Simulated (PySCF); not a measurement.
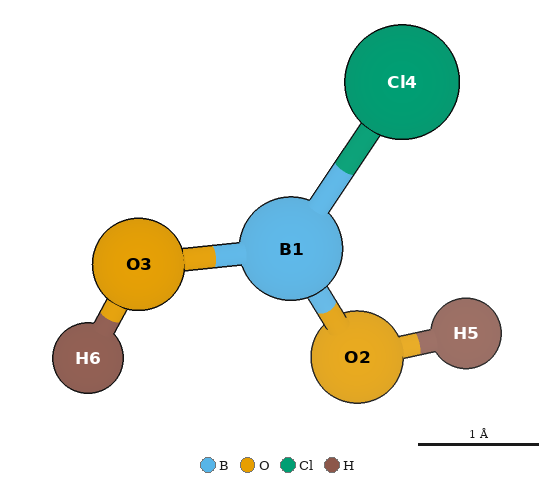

Numbered structure. The computed structure is the end point of a PBE0-D4/def2-TZVP optimisation. No frequency run is at hand to confirm it as a minimum.

Which atoms are bonded, and how long are the bonds?

```json
{"bond": "B1–O2", "length (Å)": "1.357"}
{"bond": "B1–O3", "length (Å)": "1.349"}
{"bond": "B1–Cl4", "length (Å)": "1.771"}
{"bond": "O2–H5", "length (Å)": "0.960"}
{"bond": "O3–H6", "length (Å)": "0.962"}
```

Timing: a run of the PBE0-D4/def2-TZVP relaxation behind this (6 atoms in its input) took 18 s of wall time on 4 threads of Arm Neoverse V1. The host was shared with other jobs, which can slow a run.
